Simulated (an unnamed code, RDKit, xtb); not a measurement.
# C5H9BrO: ranking a sample of isomers, part 2 of 2

A sample of isomers of C5H9BrO is drawn. Aim: find which of them has the lowest free energy at 298.15 K, then its properties. The sample is small against all isomers, and the most stable one of this formula need not be in it.

xtb, the unnamed code and PySCF; isolated molecules. The steps go on from the part before.

**7. Harmonic analysis of the finalists**

The lowest few in one piece go on as finalists (c842a, c109a drop out). In this search the thermal terms come from GFN2-xTB at its own nearest minimum. The first, c883a:

File start.xyz:

```xyz
16
c883a
C      1.209155    -0.977242     0.480760
C      1.142775    -0.248397    -0.855825
C     -0.195789    -0.403201    -1.587576
C     -0.163699     0.207852    -2.997264
C     -1.306220     0.257789    -0.800202
Br    -3.118024    -0.429385    -1.331504
O     -1.218511     1.106364     0.019603
H      1.014871    -2.055501     0.358270
H      2.204264    -0.868397     0.938080
H      0.473179    -0.577589     1.195252
H      1.345507     0.827516    -0.715966
H      1.928016    -0.629268    -1.531918
H     -0.460007    -1.471661    -1.676503
H      0.075658     1.281913    -2.948645
H     -1.127212     0.085453    -3.512065
H      0.615505    -0.292081    -3.591904
```

The run is started by

```
$ xtb start.xyz --gfn 2 --ohess tight
```

The program printed, cut to the lines that bear on the results:

```text
* xtb version 6.7.1
[...]
          :  # basis functions                  43          :
[...]
          :  # electrons                        42          :
[...]
          :  Hamiltonian                  GFN2-xTB          :
[...]
          :  net charge                          0          :
          :  unpaired electrons                  0          :
[...]
   *** convergence criteria satisfied after 14 iterations ***
[...]
   *** GEOMETRY OPTIMIZATION CONVERGED AFTER 11 ITERATIONS ***
[...]
   *** convergence criteria satisfied after 3 iterations ***
[...]
         ::                     SUMMARY                     ::
         :::::::::::::::::::::::::::::::::::::::::::::::::::::
         :: total energy             -23.449485492918 Eh    ::
         :: gradient norm              0.000078980226 Eh/a0 ::
         :: HOMO-LUMO gap              3.534457601980 eV    ::
         ::.................................................::
         :: SCC energy               -23.710139748242 Eh    ::
         :: -> isotropic ES            0.027816646436 Eh    ::
         :: -> anisotropic ES          0.001751586350 Eh    ::
         :: -> anisotropic XC          0.006885498948 Eh    ::
         :: -> dispersion             -0.011323228300 Eh    ::
         :: repulsion energy           0.260654255324 Eh    ::
         :: add. restraining           0.000000000000 Eh    ::
         :: total charge               0.000000000000 e     ::
         :::::::::::::::::::::::::::::::::::::::::::::::::::::
[...]
        21        2.0000           -0.4185469             -11.3892 (HOMO)
        22                         -0.2886596              -7.8548 (LUMO)
[...]
molecular dipole:
                 x           y           z       tot (Debye)
 q only:        1.214      -0.448      -0.611
   full:        1.502      -0.231      -0.428       4.014
molecular quadrupole (traceless):
[...]
          | TOTAL ENERGY              -23.449485493114 Eh   |
          | TOTAL ENTHALPY            -23.309433710113 Eh   |
          | TOTAL FREE ENERGY         -23.354013899849 Eh   |
          | GRADIENT NORM               0.000078824158 Eh/α |
[...]
```

**8. Zero-point energy and free-energy terms**

As xtb prints them, at 298.15 K, with its own treatment of low modes:

| label | SMILES | spin | lowest mode (cm⁻¹) | zero-point (kcal/mol) | G − E (kcal/mol) |
| --- | --- | --- | --- | --- | --- |
| c883a | CC[C@H](C)C(=O)Br | singlet | 39 | 81.7 | 59.9 |
| c573a | CCCCC(=O)Br | singlet | 33 | 81.7 | 59.7 |
| c681a | O[C@@H]1CC[C@H](Br)C1 | singlet | 67 | 83.3 | 62.8 |

**9. Last filter: a higher level**

Single points at CCSD(T)/def2-SVP + MP2/def2-TZVPP - MP2/def2-SVP on the refined geometries decide the order.

c883a, CCSD(T)/def2-SVP:

File input.yaml:

```yaml
basis:
  gaussian: {orbitals: def2-SVP}
crystal:
  periodic: [false, false, false]
  atoms:
    - {symbol: C, position_ang: [1.209155, -0.977242, 0.480760]}
    - {symbol: C, position_ang: [1.142775, -0.248397, -0.855825]}
    - {symbol: C, position_ang: [-0.195789, -0.403201, -1.587576]}
    - {symbol: C, position_ang: [-0.163699, 0.207852, -2.997264]}
    - {symbol: C, position_ang: [-1.306220, 0.257789, -0.800202]}
    - {symbol: Br, position_ang: [-3.118024, -0.429385, -1.331504]}
    - {symbol: O, position_ang: [-1.218511, 1.106364, 0.019603]}
    - {symbol: H, position_ang: [1.014871, -2.055501, 0.358270]}
    - {symbol: H, position_ang: [2.204264, -0.868397, 0.938080]}
    - {symbol: H, position_ang: [0.473179, -0.577589, 1.195252]}
    - {symbol: H, position_ang: [1.345507, 0.827516, -0.715966]}
    - {symbol: H, position_ang: [1.928016, -0.629268, -1.531918]}
    - {symbol: H, position_ang: [-0.460007, -1.471661, -1.676503]}
    - {symbol: H, position_ang: [0.075658, 1.281913, -2.948645]}
    - {symbol: H, position_ang: [-1.127212, 0.085453, -3.512065]}
    - {symbol: H, position_ang: [0.615505, -0.292081, -3.591904]}
magnetization: {spin_polarized: false}
correlation: {method: ccsd_t, frozen_orbitals: {Br: 9, H: 0, C: 1, O: 1}}
```

The run is started by

```
$ dft run input.yaml --threads 4 --pin off --max-ram 7830MiB --events-out events.jsonl --progress --plain --runs-dir runs
```

The program printed, cut to the lines that bear on the results:

```text
Warning: RAYON_NUM_THREADS=4 ignored (pool sized by the plan → 4); use --threads N
Functional definition: HF
  name "HF"
[...]
1632 factors; integrals over basis functions are off by at most 1.4e-3 eV
[...]
mean field -77317.06673239 eV, -2841.3497950254 hartree, gradient 6.9e-6 eV, S^2 0.000000; 0 other end points of the search recorded, 0 dependent functions left out
15 core orbitals not correlated: weight in the atoms' cores, before any rotation towards them, 1.000 or more for the frozen orbitals, at most 0.000 for the correlated occupied ones
reference -77317.06673239 eV, -2841.3497950254 hartree; 26, 26 occupied and 120, 120 virtual orbitals, 1632 factors
second order -30.56757429 eV of doubles, -0.00000000 eV of singles
cycle   1  -31.07233397 eV  change   -5.0e-1 eV  update   1.3e-1
[...]
cycle   9  -32.06373227 eV  change   -3.9e-5 eV  update   5.0e-5
perturbative correction -1.04356802 eV, -0.0383504173 hartree
Total energy: -77350.17403268 eV, -2842.5664658699 hartree
```

Run time: 52 s. Hardware: 4 threads of Arm Neoverse V2, shared host; peak memory 1.8 GiB.

**10. c883a at MP2/def2-TZVPP**

input.yaml: that of step 9 with these lines changed.

```diff
@@ -1,3 +1 @@
-basis:
-  gaussian: {orbitals: def2-SVP}
 crystal:
@@ -21,3 +19,4 @@
     - {symbol: H, position_ang: [0.615505, -0.292081, -3.591904]}
-magnetization: {spin_polarized: false}
-correlation: {method: ccsd_t, frozen_orbitals: {Br: 9, H: 0, C: 1, O: 1}}
+basis:
+  gaussian: {orbitals: def2-TZVPP}
+correlation: {method: mp2, frozen_orbitals: {Br: 9, H: 0, C: 1, O: 1}}
```

The run is started by

```
$ dft run input.yaml --threads 4 --pin off --max-ram 7830MiB --events-out events.jsonl --progress --plain --runs-dir runs
```

The program printed:

```text
Warning: RAYON_NUM_THREADS=4 ignored (pool sized by the plan → 4); use --threads N
Functional definition: HF
  name "HF"
  exchange = exact_x
  correlation = 0
2173 factors; integrals over basis functions are off by at most 1.0e-3 eV
mean field evaluation 1: about -77328.0489 eV, gradient 4.8e1 eV
mean field evaluation 2: about -77328.3783 eV, gradient 4.8e1 eV
mean field evaluation 4: about -77333.7861 eV, gradient 7.2e0 eV
mean field evaluation 8: about -77333.9424 eV, gradient 5.9e-1 eV
mean field evaluation 16: about -77333.9460 eV, gradient 4.4e-6 eV
mean field -77333.94599592 eV, -2841.9700965187 hartree, gradient 4.4e-6 eV, S^2 0.000000; 0 other end points of the search recorded, 0 dependent functions left out
15 core orbitals not correlated: weight in the atoms' cores, before any rotation towards them, 1.000 or more for the frozen orbitals, at most 0.000 for the correlated occupied ones
reference -77333.94599592 eV, -2841.9700965187 hartree; 26, 26 occupied and 319, 319 virtual orbitals, 2173 factors
second order -37.19954326 eV of doubles, -0.00000000 eV of singles
Total energy: -77371.14553918 eV, -2843.3371545187 hartree
```

Wall time 9.6 s (4 threads of Arm Neoverse V2, shared host); peak memory 1.5 GiB.

**11. c573a at CCSD(T)/def2-SVP**

File input.yaml:

```yaml
crystal:
  periodic: [false, false, false]
  atoms:
    - {symbol: C, position_ang: [2.711461, -1.635456, -0.993301]}
    - {symbol: C, position_ang: [2.038116, -0.321249, -0.617069]}
    - {symbol: C, position_ang: [1.843221, -0.171556, 0.891025]}
    - {symbol: C, position_ang: [1.184036, 1.142154, 1.301510]}
    - {symbol: C, position_ang: [-0.268608, 1.222137, 0.926823]}
    - {symbol: Br, position_ang: [-1.037831, 3.018278, 1.372904]}
    - {symbol: O, position_ang: [-0.955387, 0.384632, 0.450131]}
    - {symbol: H, position_ang: [2.847953, -1.721292, -2.082170]}
    - {symbol: H, position_ang: [2.109376, -2.498131, -0.664079]}
    - {symbol: H, position_ang: [3.705063, -1.726374, -0.523716]}
    - {symbol: H, position_ang: [1.058150, -0.249775, -1.119602]}
    - {symbol: H, position_ang: [2.640473, 0.528456, -0.988869]}
    - {symbol: H, position_ang: [2.822943, -0.232218, 1.397056]}
    - {symbol: H, position_ang: [1.241610, -1.014035, 1.275003]}
    - {symbol: H, position_ang: [1.223670, 1.305629, 2.393401]}
    - {symbol: H, position_ang: [1.689678, 2.020886, 0.864418]}
basis:
  gaussian:
    orbitals: def2-SVP
correlation:
  method: ccsd_t
  frozen_orbitals: {Br: 9, H: 0, C: 1, O: 1}
```

The run is started by

```
$ dft run input.yaml --threads 4 --pin off --max-ram 7830MiB --events-out events.jsonl --progress --plain --runs-dir runs
```

The program printed, cut to the lines that bear on the results:

```text
Warning: RAYON_NUM_THREADS=4 ignored (pool sized by the plan → 4); use --threads N
Functional definition: HF
  name "HF"
[...]
1634 factors; integrals over basis functions are off by at most 1.2e-3 eV
[...]
mean field -77317.09336106 eV, -2841.3507736108 hartree, gradient 6.8e-6 eV, S^2 0.000000; 0 other end points of the search recorded, 0 dependent functions left out
15 core orbitals not correlated: weight in the atoms' cores, before any rotation towards them, 1.000 or more for the frozen orbitals, at most 0.000 for the correlated occupied ones
reference -77317.09336106 eV, -2841.3507736108 hartree; 26, 26 occupied and 120, 120 virtual orbitals, 1634 factors
second order -30.46329846 eV of doubles, -0.00000000 eV of singles
cycle   1  -31.01732809 eV  change   -5.5e-1 eV  update   1.3e-1
[...]
cycle   9  -31.99560077 eV  change   -3.3e-5 eV  update   4.7e-5
perturbative correction -1.02627576 eV, -0.0377149384 hartree
Total energy: -77350.11523758 eV, -2842.5643051900 hartree
```

Run time: 53 s. Hardware: 4 threads of Arm Neoverse V2, shared host; peak memory 1.8 GiB.

**12. Putting it together**

Energies in kcal/mol from c883a; G adds the thermal terms to the CCSD(T)/def2-SVP + MP2/def2-TZVPP - MP2/def2-SVP energy. The columns left of the relaxed level are at the tight-binding geometries.

| label | SMILES | spin | GFN2-xTB | HF/STO-3G | r2SCAN-D4/def2-SVP | r2SCAN-D4/def2-SVP, relaxed | HF/def2-SVP | MP2/def2-SVP | CCSD(T)/def2-SVP + MP2/def2-TZVPP - MP2/def2-SVP | G | share at equilibrium | T1 |
| --- | --- | --- | --- | --- | --- | --- | --- | --- | --- | --- | --- | --- |
| c883a | CC[C@H](C)C(=O)Br | singlet | 0.0 | 0.0 | 0.0 | 0.0 | 0.0 | 0.0 | 0.0 | 0.0 | 91.2 % | 0.011 |
| c573a | CCCCC(=O)Br | singlet | 1.3 | 0.1 | 0.8 | 0.8 | -0.6 | 1.8 | 1.6 | 1.4 | 8.8 % | 0.011 |
| c681a | O[C@@H]1CC[C@H](Br)C1 | singlet | -5.3 | -13.3 | 8.7 | 8.9 | 6.8 | 8.9 | 4.3 | 7.3 | < 0.1 % | 0.008 |

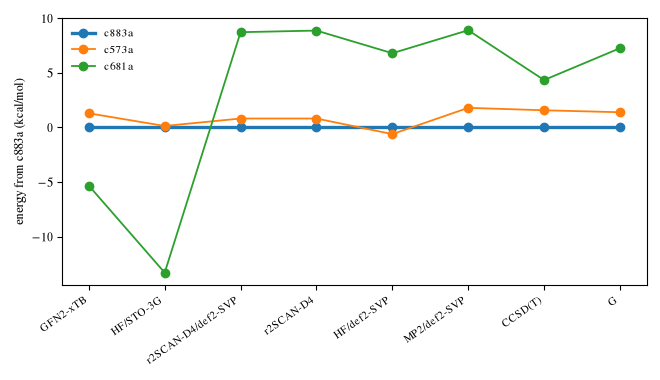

The finalists at each level, measured from c883a.

Lowest found: c883a, `CC[C@H](C)C(=O)Br`, a singlet. Bond lengths: C1–C2 1.524 Å, C2–C3 1.533 Å, C3–C4 1.537 Å, C3–C5 1.513 Å, C5–Br6 2.009 Å, C5–O7 1.183 Å, C1–H8 1.102 Å, C1–H9 1.101 Å, C1–H10 1.101 Å, C2–H11 1.104 Å, C2–H12 1.104 Å, C3–H13 1.104 Å, C4–H14 1.101 Å, C4–H15 1.099 Å, C4–H16 1.100 Å. Some angles: C1–C2–C3 114.1°, C2–C3–C4 112.3°, C2–C3–C5 110.4°, C4–C3–C5 108.6°, C3–C5–Br6 112.0°, C3–C5–O7 128.3°, Br6–C5–O7 119.7°, C1–C2–H11 110.3°, C1–C2–H12 109.9°, C3–C2–H11 108.6°.

```xyz
16

C     1.2092   -0.9772    0.4808
C     1.1428   -0.2484   -0.8558
C    -0.1958   -0.4032   -1.5876
C    -0.1637    0.2079   -2.9973
C    -1.3062    0.2578   -0.8002
Br   -3.1180   -0.4294   -1.3315
O    -1.2185    1.1064    0.0196
H     1.0149   -2.0555    0.3583
H     2.2043   -0.8684    0.9381
H     0.4732   -0.5776    1.1953
H     1.3455    0.8275   -0.7160
H     1.9280   -0.6293   -1.5319
H    -0.4600   -1.4717   -1.6765
H     0.0757    1.2819   -2.9486
H    -1.1272    0.0855   -3.5121
H     0.6155   -0.2921   -3.5919
```

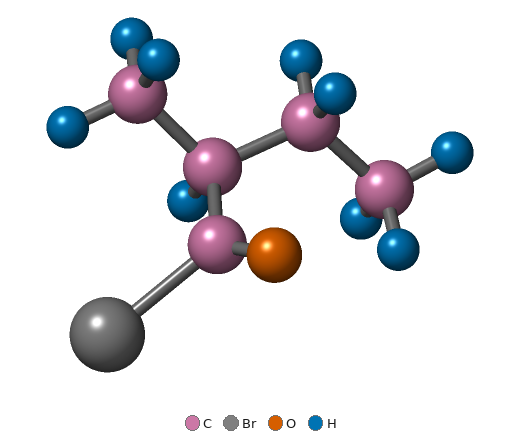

The lowest structure found, seen from a chosen angle (carbon pink, bromine grey, oxygen orange, hydrogen blue).

**13. What came out**

The summary covers parts 1 to 2.

| quantity | value |
| --- | --- |
| lowest structure found | CC[C@H](C)C(=O)Br, singlet |
| next finalist | CCCCC(=O)Br, singlet, 1.4 kcal/mol higher in G |
| share at equilibrium, among the finalists | 91.2 % |
| funnel | 46 starts, 45 minima at GFN2-xTB, 18 screening runs, 5 relaxed, 3 ranked |

`CC[C@H](C)C(=O)Br` comes out lowest. Its margin of 1.4 kcal/mol is inside the likely error of CCSD(T)/def2-SVP + MP2/def2-TZVPP - MP2/def2-SVP with harmonic terms (about 1.5 kcal/mol), so the order of the first two is not settled. r2SCAN-D4/def2-SVP, r2SCAN-D4/def2-SVP, relaxed and MP2/def2-SVP already put its bonding pattern lowest among the structures in one piece; GFN2-xTB favours the singlet O[C@@H]1CC[C@H](Br)C1; HF/STO-3G favours the singlet Br[C@@H]1CCCOC1 (c842a, not a finalist); HF/def2-SVP favours the singlet CCCCC(=O)Br. 17 minima inside the window were never screened. The search is not exhaustive (a finite list of starts, one conformer a finalist), so a lower isomer can't be ruled out. Only 14 drawn patterns were tried, so whole families of isomers are missing, and the result ranks this sample alone.
